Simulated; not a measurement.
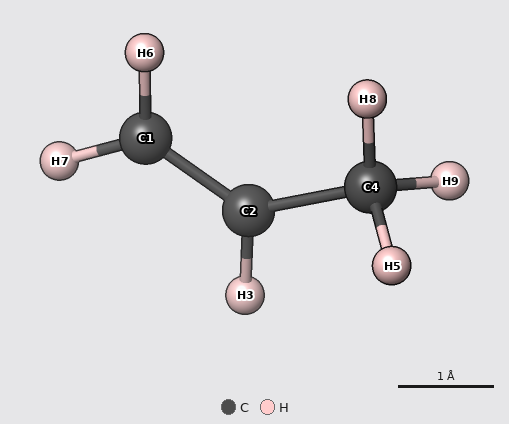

C$_{3}$H$_{6}$, before the relaxation. The picture is a ball-and-stick view, seen from a free direction.

It is one of the separated products of a reaction.

All numbers below come from an electronic-structure code, RKS PBE0-D4/def2-TZVP.

Input
```yaml
crystal:
  periodic: [false, false, false]
  atoms:
    - {symbol: C, position_ang: [0.123929, -1.194912, 1.288422]}
    - {symbol: C, position_ang: [-0.783165, -0.767064, 0.419412]}
    - {symbol: H, position_ang: [-1.113893, -1.445258, -0.365371]}
    - {symbol: C, position_ang: [-1.391864, 0.591421, 0.408425]}
    - {symbol: H, position_ang: [-1.149179, 1.107681, -0.525542]}
    - {symbol: H, position_ang: [0.484485, -0.556585, 2.089863]}
    - {symbol: H, position_ang: [0.531820, -2.197883, 1.236772]}
    - {symbol: H, position_ang: [-1.032470, 1.197222, 1.242764]}
    - {symbol: H, position_ang: [-2.482754, 0.531413, 0.470259]}
basis:
  gaussian: {orbitals: def2-TZVP}
hamiltonian: {xc: pbe0, dispersion: d4}
relax: {f_tol: 0.005, max_steps: 200}
```

Launched with:
```bash
dft run in.yaml --threads 4 --pin off --events-out ev --progress --plain --max-ram 9574MiB
```

Predict the outcome.

The atom that moves furthest after the best rigid fit is H5 (0.031 Å). Largest moves by element: H 0.031 Å, C 0.012 Å. The energy falls by 0.001 eV in 7 geometry steps. Largest force component: 0.11 eV/Å at the start, 0.0017 eV/Å at the end. Cost: 7 s on 4 threads of Oxide Virtual Turin-like (shared host).

Final geometry:

```xyz
9

C     0.1169   -1.1975    1.2932
C    -0.7741   -0.7671    0.4114
H    -1.0962   -1.4425   -0.3792
C    -1.3878    0.5903    0.4066
H    -1.1792    1.1119   -0.5329
H     0.4687   -0.5604    2.0992
H     0.5272   -2.1994    1.2434
H    -1.0115    1.2017    1.2290
H    -2.4772    0.5290    0.4944
```
